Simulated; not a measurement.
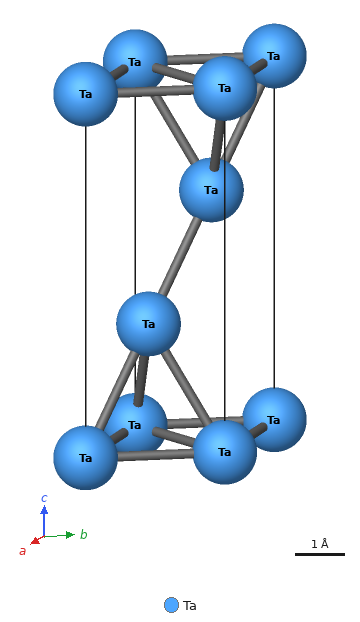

Figure 1. The input geometry (ball-and-stick view of the cell of the calculation, set on other vectors, seen slightly off an axis). Near neighbours in the crystal (not all of them lie inside the picture): Ta has 12 Ta at 2.89 to 3.06 Å.

# Geometry relaxation of Ta (part 1 of 2)

System: Ta (R-3m, 3 atoms in the cell).
Method: DFT r2SCAN, scalar-relativistic, plane waves, PAW, no spin polarisation.

The structure was built on a prototype by a generator; it need not be a known phase. It belongs to a series of runs on one base structure; here: stacking ABC.

Input
```yaml
crystal:
  lattice:
    - [2.8870494022, 0.0, 0.0]
    - [-1.4435247011, 2.5002581243, 0.0]
    - [0.0, 0.0, 7.6810767281]
  atoms:
    - { symbol: Ta, position: [0.0, 0.0, 0.0] }
    - { symbol: Ta, position: [0.3333333333, 0.6666666667, 0.3333333333] }
    - { symbol: Ta, position: [0.6666666667, 0.3333333333, 0.6666666667] }
basis:
  ecutwfc: 500
kpoints:
  mp_grid: { grid: [18, 18, 7] }
hamiltonian:
  xc: r2scan
scf:
  occupations: { method: gaussian, width: 0.1 }
output:
  forces: true
  stress: true
  eigenvalues: true
  populations: true
relax:
  adjacent_minimum: "off"
  f_tol: 0.01
  max_steps: 45
  cell: { stress_tol: 0.05 }
```

Machine: 1 thread of AMD EPYC (Zen 3), 189 GiB of memory available, shared host.

Run as:
```bash
dft run input.yaml --threads 1 --pin off --max-ram 2560MiB --backend cpu --events-out ev --progress --plain --runs-dir out
```

What the program printed
```
Engine: dft, x86_64-unknown-linux-gnu
Pseudopotentials: kind: paw
Pseudopotential: Ta, paw, valence charge 13, recommended cutoff 500 eV (meta_gga), Ta.paw
Functional definition: r2SCAN
  parameter k0 = 0.174
  parameter k1 = 0.065
  parameter a1 = 4.9479
  exchange = r2scan_x(k0 = k0, k1 = k1, a1 = a1)
  correlation = r2scan_c
Crystal: 3 atoms, lattice volume = 55.445 Å³
Basis set: ecut = 500 eV, 1397 PW (Γ), exchange–correlation on 96×96×240 points (64 copies of the dense FFT grid, shifted against one another)
Bands: 24, of which v1, the nominal top of the filled ones, is band 20 counted from 1 (19 counted from 0)
Symmetry: 36 space group operations
Space group: R-3m (ITA 166), of the structure as read, at distance tolerance 3.8e-5 Å
k-points: 229 of 2268
Non-local potential: Ta, projectors of the file, l = 0: 3, l = 1: 2, l = 2: 2, l = 3: 1
PAW form: soft (Blöchl's): semilocal exchange-correlation on the pseudo side does not see the compensation charge
PAW frozen core: Ta, regenerated for the run's functional (the file was generated under x = pbe(κ = 0.804, μ = 0.2195149727645171), c = pbe(β = 0.06672455060314922))
PAW one-centre angular grid: Ta, 590 points (default); XC on 160 Gauss nodes
Initial density: superposition of atomic densities (neutral atoms: chi_scale 0, normalization atom), corrected by the library's trained network
Initial wavefunctions: pseudopotential atomic-orbital guess
Functional: x = r2scan, c = r2scan; τ floored in thin density (d = 2e-4 eV/Å³)
SCF iter   1: F=—  HF=-29832.091005 eV  |F-HF|=—  |Δ(HF+E_count)|=         —  Δρ=6.75e-3  dr2=7.67e-3  dr2_τ=4.88e-2  ethr=1.77e-3  ⟨swp⟩=5.0  Hψ=23737  notcnv=0
preconditioner: auto → Kerker (q_TF=auto, 2.573 Å⁻¹)  [metal: Δε(μ)=0.003 eV  Ē_g=4.241 eV  σ=0.100 eV  W_gap=0.02  n_scr=12 (ndim 8)  ℏωp=19.3 eV  f_vac=0.000  D(μ)=3.91/eV (n_scr^D=50)]
SCF iter   2: F=—  HF=-29832.144066 eV  |F-HF|=—  |Δ(HF+E_count)|=   5.31e-2  Δρ=4.53e-3  dr2=3.54e-3  dr2_τ=8.69e-4  ethr=1.97e-5  ⟨swp⟩=2.0  Hψ=10841  notcnv=0
SCF iter   3: F=—  HF=-29832.147622 eV  |F-HF|=—  |Δ(HF+E_count)|=   3.56e-3  Δρ=4.23e-4  dr2=4.98e-5  dr2_τ=4.21e-5  ethr=9.08e-6  ⟨swp⟩=3.0  Hψ=10329  notcnv=0
SCF iter   4: F=—  HF=-29832.147649 eV  |F-HF|=—  |Δ(HF+E_count)|=   2.70e-5  Δρ=1.37e-4  dr2=8.07e-6  dr2_τ=4.96e-7  ethr=1.28e-7  ⟨swp⟩=2.1  Hψ=7667  notcnv=0
iter 5 did not close the SCF: its close was put off for the readings that it lacked (scf_convergence_deferred on its scf_iter line)
SCF iter   5: F=-29832.147649 eV  HF=-29832.147649 eV  |F-HF|=2.50e-8  |Δ(HF+E_count)|=   6.68e-7  Δρ=1.54e-5  dr2=9.73e-8  dr2_τ=2.01e-8  ethr=2.07e-8  ⟨swp⟩=3.0  Hψ=9497  notcnv=0
SCF iter   6: F=-29832.147649 eV  HF=-29832.147649 eV  |F-HF|=9.12e-9  |Δ(HF+E_count)|=   3.20e-8  Δρ=6.59e-6  dr2=1.10e-8  dr2_τ=2.54e-9  ethr=2.50e-10  ⟨swp⟩=3.0  Hψ=20349  notcnv=0
the search or the solves at the SCF's close seem to have found levels that the self-consistency loop had missed (the run counts 1). By its estimate they hold under 1e-12 electrons; where the run keeps them, the occupations were computed again with them
SCF 1 converged in 6 iterations: F = -29832.147649 eV  dr2 = 1.10e-8
  greatest PAW one-centre occupation: 0.998 electrons in one spin orbital (limit 2), on the Ta atom at site 2 (counted from 0), in its partial waves of l = 0
relax step   1: F+E_penalty+E_count = -29832.14764950 eV  Δ(F+E_penalty+E_count) = +0.000e0 eV  max|allowed force component| = 9.875e-28 eV/Å  Δτ_max = 0.0000 Å  P = +1.121 GPa  Ω = 55.445 Å³  (6 SCF iters, dr2 threshold 1.00e-7 eV, accepted)
Crystal: 3 atoms, lattice volume = 55.722 Å³
Basis set: ecut = 500 eV, 1419 PW (Γ), exchange–correlation on 96×96×240 points (64 copies of the dense FFT grid, shifted against one another)
Initial density: handed on by an earlier stage of this run
Initial wavefunctions: those handed on with the density
iter 1 solved again at ethr=1.90e-4 eV; its pass at ethr=3.10e-3 eV (dr2=7.40e-2 eV) is discarded
SCF iter   1: F=—  HF=-29832.094367 eV  |F-HF|=—  |Δ(HF+E_count)|=         —  Δρ=1.21e-2  dr2=7.46e-2  dr2_τ=1.67e-1  ethr=1.90e-4  ⟨swp⟩=1.0  Hψ=36479  notcnv=0
preconditioner: auto → Kerker (q_TF=auto, 2.571 Å⁻¹)  [metal: Δε(μ)=0.004 eV  Ē_g=4.220 eV  σ=0.100 eV  W_gap=0.02  n_scr=10 (ndim 8)  ℏωp=19.3 eV  f_vac=0.000  D(μ)=3.34/eV (n_scr^D=36)]
SCF iter   2: F=—  HF=-29832.230855 eV  |F-HF|=—  |Δ(HF+E_count)|=   1.36e-1  Δρ=5.67e-3  dr2=1.16e-2  dr2_τ=1.04e-3  ethr=1.90e-4  ⟨swp⟩=2.2  Hψ=10400  notcnv=0
SCF iter   3: F=—  HF=-29832.233525 eV  |F-HF|=—  |Δ(HF+E_count)|=   2.67e-3  Δρ=2.36e-3  dr2=2.40e-3  dr2_τ=1.25e-4  ethr=2.96e-5  ⟨swp⟩=2.0  Hψ=6402  notcnv=0
SCF iter   4: F=—  HF=-29832.233748 eV  |F-HF|=—  |Δ(HF+E_count)|=   2.22e-4  Δρ=3.32e-4  dr2=5.82e-5  dr2_τ=2.42e-6  ethr=6.16e-6  ⟨swp⟩=2.2  Hψ=7637  notcnv=0
SCF iter   5: F=—  HF=-29832.233759 eV  |F-HF|=—  |Δ(HF+E_count)|=   1.15e-5  Δρ=8.85e-5  dr2=5.31e-6  dr2_τ=2.88e-7  ethr=1.49e-7  ⟨swp⟩=2.5  Hψ=8583  notcnv=0
SCF iter   6: F=—  HF=-29832.233759 eV  |F-HF|=—  |Δ(HF+E_count)|=   2.64e-7  Δρ=3.92e-5  dr2=1.00e-6  dr2_τ=2.43e-8  ethr=1.36e-8  ⟨swp⟩=1.2  Hψ=5988  notcnv=0
SCF iter   7: F=-29832.233759 eV  HF=-29832.233759 eV  |F-HF|=5.68e-8  |Δ(HF+E_count)|=   1.41e-7  Δρ=1.72e-5  dr2=1.89e-7  dr2_τ=4.68e-9  ethr=7.69e-10  ⟨swp⟩=4.9  Hψ=19141  notcnv=0
the search or the solves at the SCF's close seem to have found levels that the self-consistency loop had missed (the run counts 2). By its estimate they hold under 1e-12 electrons; where the run keeps them, the occupations were computed again with them
SCF 2 converged in 7 iterations: F = -29832.233759 eV  dr2 = 1.89e-7
relax step   2: F+E_penalty+E_count = -29832.23375880 eV  Δ(F+E_penalty+E_count) = -8.611e-2 eV  max|allowed force component| = 1.624e-27 eV/Å  Δτ_max = 0.0000 Å  P = +0.545 GPa  Ω = 55.722 Å³  energy of the carried Pulay correction = -2.111e-5 eV  (7 SCF iters, dr2 threshold 3.00e-7 eV, accepted)
Crystal: 3 atoms, lattice volume = 56.355 Å³
Basis set: ecut = 500 eV, 1515 PW (Γ), exchange–correlation on 96×96×240 points (64 copies of the dense FFT grid, shifted against one another)
iter 1 solved again at ethr=1.81e-6 eV; its pass at ethr=3.10e-3 eV (dr2=7.07e-4 eV) is discarded
SCF iter   1: F=—  HF=-29832.223436 eV  |F-HF|=—  |Δ(HF+E_count)|=         —  Δρ=1.19e-3  dr2=7.47e-4  dr2_τ=6.02e-3  ethr=1.81e-6  ⟨swp⟩=2.8  Hψ=34172  notcnv=0
preconditioner: auto → Kerker (q_TF=auto, 2.566 Å⁻¹)  [metal: Δε(μ)=0.006 eV  Ē_g=4.183 eV  σ=0.100 eV  W_gap=0.03  n_scr=10 (ndim 8)  ℏωp=19.2 eV  f_vac=0.000  D(μ)=3.38/eV (n_scr^D=36)]
SCF iter   2: F=—  HF=-29832.231384 eV  |F-HF|=—  |Δ(HF+E_count)|=   7.95e-3  Δρ=5.33e-4  dr2=9.11e-5  dr2_τ=1.50e-5  ethr=1.81e-6  ⟨swp⟩=2.0  Hψ=9693  notcnv=0
SCF iter   3: F=—  HF=-29832.231431 eV  |F-HF|=—  |Δ(HF+E_count)|=   4.69e-5  Δρ=2.35e-4  dr2=2.01e-5  dr2_τ=1.80e-6  ethr=2.34e-7  ⟨swp⟩=2.0  Hψ=7090  notcnv=0
SCF iter   4: F=—  HF=-29832.231435 eV  |F-HF|=—  |Δ(HF+E_count)|=   3.84e-6  Δρ=3.78e-5  dr2=7.08e-7  dr2_τ=2.99e-8  ethr=5.15e-8  ⟨swp⟩=2.0  Hψ=7333  notcnv=0
SCF iter   5: F=-29832.231435 eV  HF=-29832.231435 eV  |F-HF|=7.66e-9  |Δ(HF+E_count)|=   2.67e-7  Δρ=1.02e-5  dr2=6.22e-8  dr2_τ=3.33e-9  ethr=7.69e-10  ⟨swp⟩=6.0  Hψ=21709  notcnv=0
SCF 3 converged in 5 iterations: F = -29832.231435 eV  dr2 = 6.22e-8
relax step   3: F+E_penalty+E_count = -29832.23143511 eV  Δ(F+E_penalty+E_count) = +2.324e-3 eV  max|allowed force component| = 1.208e-27 eV/Å  Δτ_max = 0.0000 Å  P = -1.676 GPa  Ω = 56.355 Å³  energy of the carried Pulay correction = -2.468e-4 eV  (5 SCF iters, dr2 threshold 3.00e-7 eV, rejected (line search))
Crystal: 3 atoms, lattice volume = 55.830 Å³
Basis set: ecut = 500 eV, 1407 PW (Γ), exchange–correlation on 96×96×240 points (64 copies of the dense FFT grid, shifted against one another)
iter 1 solved again at ethr=2.36e-7 eV; its pass at ethr=3.10e-3 eV (dr2=9.21e-5 eV) is discarded
SCF iter   1: F=—  HF=-29832.229669 eV  |F-HF|=—  |Δ(HF+E_count)|=         —  Δρ=4.59e-4  dr2=1.06e-4  dr2_τ=3.14e-3  ethr=2.36e-7  ⟨swp⟩=3.3  Hψ=33773  notcnv=0
preconditioner: auto → Kerker (q_TF=auto, 2.570 Å⁻¹)  [metal: Δε(μ)=0.010 eV  Ē_g=4.213 eV  σ=0.100 eV  W_gap=0.06  n_scr=10 (ndim 8)  ℏωp=19.2 eV  f_vac=0.000  D(μ)=3.35/eV (n_scr^D=36)]
SCF iter   2: F=—  HF=-29832.234254 eV  |F-HF|=—  |Δ(HF+E_count)|=   4.58e-3  Δρ=2.54e-4  dr2=1.96e-5  dr2_τ=4.17e-6  ethr=2.36e-7  ⟨swp⟩=2.5  Hψ=10200  notcnv=0
SCF iter   3: F=—  HF=-29832.234273 eV  |F-HF|=—  |Δ(HF+E_count)|=   1.95e-5  Δρ=9.52e-5  dr2=2.66e-6  dr2_τ=7.92e-7  ethr=5.01e-8  ⟨swp⟩=2.6  Hψ=8899  notcnv=0
SCF iter   4: F=—  HF=-29832.234273 eV  |F-HF|=—  |Δ(HF+E_count)|=   8.66e-8  Δρ=1.44e-5  dr2=6.73e-8  dr2_τ=2.68e-9  ethr=6.82e-9  ⟨swp⟩=2.5  Hψ=8899  notcnv=0
SCF iter   5: F=—  HF=-29832.234273 eV  |F-HF|=—  |Δ(HF+E_count)|=   4.56e-8  Δρ=2.25e-6  dr2=2.49e-9  dr2_τ=2.58e-10  ethr=1.73e-10  ⟨swp⟩=2.0  Hψ=7197  notcnv=0
SCF iter   6: F=—  HF=-29832.234273 eV  |F-HF|=—  |Δ(HF+E_count)|=  3.93e-10  Δρ=8.90e-7  dr2=2.23e-10  dr2_τ=4.13e-11  ethr=6.37e-12  ⟨swp⟩=2.4  Hψ=9478  notcnv=0
SCF iter   7: F=—  HF=-29832.234273 eV  |F-HF|=—  |Δ(HF+E_count)|=  2.87e-10  Δρ=3.51e-7  dr2=4.37e-11  dr2_τ=3.99e-12  ethr=1.00e-12  ⟨swp⟩=6.3  Hψ=24972  notcnv=0
SCF iter   8: F=-29832.234273 eV  HF=-29832.234273 eV  |F-HF|=0.00e0  |Δ(HF+E_count)|=  3.64e-11  Δρ=1.59e-7  dr2=9.39e-12  dr2_τ=7.40e-13  ethr=1.00e-12  ⟨swp⟩=5.2  Hψ=21650  notcnv=0
SCF 4 converged in 8 iterations: F = -29832.234273 eV  dr2 = 9.39e-12
relax step   4: F+E_penalty+E_count = -29832.23427328 eV  Δ(F+E_penalty+E_count) = -5.145e-4 eV  max|allowed force component| = 1.870e-29 eV/Å  Δτ_max = 0.0000 Å  P = +0.160 GPa  Ω = 55.830 Å³  energy of the carried Pulay correction = -5.493e-5 eV  (8 SCF iters, accepted)
Crystal: 3 atoms, lattice volume = 55.873 Å³
iter 1 solved again at ethr=5.53e-8 eV; its pass at ethr=3.10e-3 eV (dr2=2.16e-5 eV) is discarded
SCF iter   1: F=—  HF=-29832.234240 eV  |F-HF|=—  |Δ(HF+E_count)|=         —  Δρ=2.38e-4  dr2=2.99e-5  dr2_τ=9.46e-5  ethr=5.53e-8  ⟨swp⟩=3.5  Hψ=33110  notcnv=0
preconditioner: auto → Kerker (q_TF=auto, 2.570 Å⁻¹)  [metal: Δε(μ)=0.006 eV  Ē_g=4.211 eV  σ=0.100 eV  W_gap=0.03  n_scr=10 (ndim 8)  ℏωp=19.2 eV  f_vac=0.000  D(μ)=3.34/eV (n_scr^D=36)]
SCF iter   2: F=—  HF=-29832.234333 eV  |F-HF|=—  |Δ(HF+E_count)|=   9.29e-5  Δρ=1.01e-4  dr2=3.28e-6  dr2_τ=4.78e-7  ethr=5.53e-8  ⟨swp⟩=2.0  Hψ=9285  notcnv=0
SCF iter   3: F=—  HF=-29832.234334 eV  |F-HF|=—  |Δ(HF+E_count)|=   1.17e-6  Δρ=4.62e-5  dr2=8.08e-7  dr2_τ=3.67e-8  ethr=8.40e-9  ⟨swp⟩=2.1  Hψ=6457  notcnv=0
SCF iter   4: F=-29832.234334 eV  HF=-29832.234334 eV  |F-HF|=2.81e-9  |Δ(HF+E_count)|=   1.33e-7  Δρ=5.75e-6  dr2=1.18e-8  dr2_τ=5.95e-10  ethr=7.69e-10  ⟨swp⟩=5.6  Hψ=21023  notcnv=0
SCF 5 converged in 4 iterations: F = -29832.234334 eV  dr2 = 1.18e-8
relax step   5: F+E_penalty+E_count = -29832.23433385 eV  Δ(F+E_penalty+E_count) = -6.057e-5 eV  max|allowed force component| = 3.338e-27 eV/Å  Δτ_max = 0.0000 Å  P = +0.004 GPa  Ω = 55.873 Å³  energy of the carried Pulay correction = -7.265e-5 eV  (4 SCF iters, dr2 threshold 3.00e-7 eV, accepted)
Basis set: ecut = 500 eV, 1407 PW (Γ), exchange–correlation on 96×96×216 points (64 copies of the dense FFT grid, shifted against one another)
Initial wavefunctions: pseudopotential atomic-orbital guess (no wavefunctions were taken with the density)
iter 1 solved again at ethr=1.94e-8 eV; its pass at ethr=3.10e-3 eV (dr2=7.58e-6 eV) is discarded
SCF iter   1: F=—  HF=-29832.234552 eV  |F-HF|=—  |Δ(HF+E_count)|=         —  Δρ=1.71e-4  dr2=1.41e-6  dr2_τ=1.47e-5  ethr=1.94e-8  ⟨swp⟩=3.6  Hψ=40331  notcnv=0
SCF iter   2: F=—  HF=-29832.234563 eV  |F-HF|=—  |Δ(HF+E_count)|=   1.08e-5  Δρ=8.94e-5  dr2=3.90e-7  dr2_τ=8.83e-7  ethr=3.62e-9  ⟨swp⟩=3.0  Hψ=10058  notcnv=0
SCF iter   3: F=—  HF=-29832.234566 eV  |F-HF|=—  |Δ(HF+E_count)|=   3.09e-6  Δρ=5.50e-6  dr2=3.42e-9  dr2_τ=4.21e-9  ethr=1.00e-9  ⟨swp⟩=2.2  Hψ=9105  notcnv=0
SCF iter   4: F=—  HF=-29832.234566 eV  |F-HF|=—  |Δ(HF+E_count)|=   7.19e-9  Δρ=1.56e-6  dr2=7.70e-10  dr2_τ=1.65e-10  ethr=8.76e-12  ⟨swp⟩=2.3  Hψ=9795  notcnv=0
SCF iter   5: F=-29832.234566 eV  HF=-29832.234566 eV  |F-HF|=2.55e-11  |Δ(HF+E_count)|=   1.12e-9  Δρ=2.35e-7  dr2=2.81e-11  dr2_τ=2.50e-12  ethr=1.00e-12  ⟨swp⟩=4.7  Hψ=27795  notcnv=0
SCF 6 converged in 5 iterations: F = -29832.234566 eV  dr2 = 2.81e-11
relax step   6: F+E_penalty+E_count = -29832.23456600 eV  Δ(F+E_penalty+E_count) = -2.321e-4 eV  max|allowed force component| = 7.830e-30 eV/Å  Δτ_max = 0.0000 Å  P = +0.009 GPa  Ω = 55.873 Å³  stress off target by 1.25e-2 GPa  SCF on the basis re-selected at this cell (its energy is not comparable with the rows above)  (5 SCF iters)
```

Run time: the r2SCAN cell relaxation behind this (3 atoms in its input) needed 6.3 min of wall time on one thread of AMD EPYC (Zen 3). The machine was shared, so the time is rough. The program was a development build.
